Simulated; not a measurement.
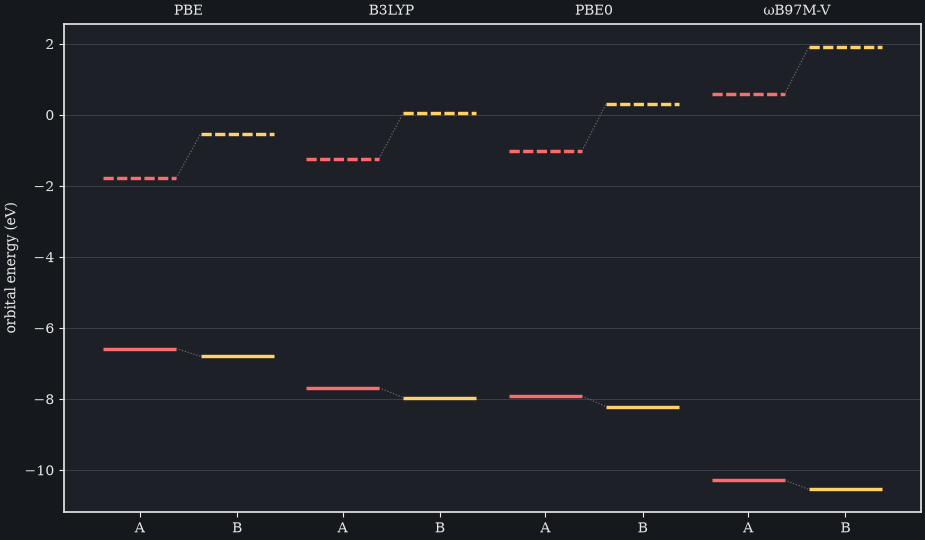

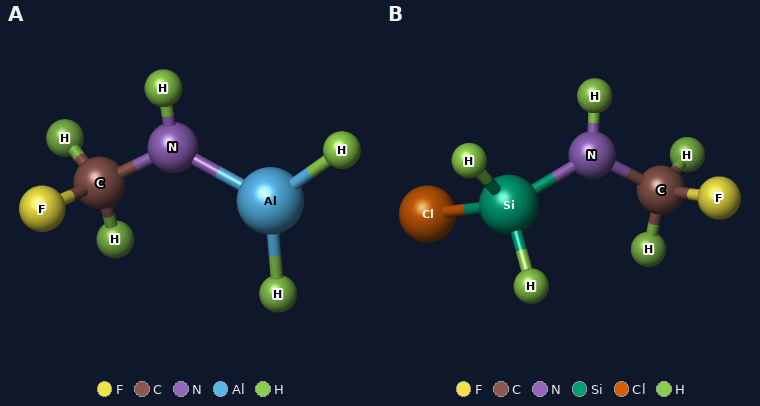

One change: A, CH₅AlFN (SMILES FC[NH][AlH2]), becomes B, CH₅ClFNSi (SMILES FCN[SiH2]Cl). AlH₂ on N is replaced by SiH₂Cl (bound through Si). HOMO (solid) and LUMO (dashed) computed in def2-TZVPP at PBE0-D4/def2-TZVP geometries, both minima by their frequencies, gas phase. Empty levels above zero depend strongly on the basis.

What does the change do to HOMO and LUMO?

Answer. PBE: the HOMO falls by 0.22 eV, the LUMO rises by 1.24 eV, and the separation goes from 4.80 to 6.26 eV. B3LYP: the HOMO falls by 0.28 eV, the LUMO rises by 1.30 eV, and the separation goes from 6.45 to 8.03 eV. PBE0: the HOMO falls by 0.29 eV, the LUMO rises by 1.33 eV, and the separation goes from 6.90 to 8.53 eV. ωB97M-V: the HOMO falls by 0.26 eV, the LUMO rises by 1.34 eV, and the separation goes from 10.86 to 12.47 eV.

Do the functionals agree on the effect?

Answer. They agree on the direction for both levels; the HOMO shift lies between −0.29 and −0.22 eV and the LUMO shift between 1.24 and 1.34 eV, while the separations themselves differ by up to 6.2 eV between functionals.

Note: one conformer of each flexible molecule.
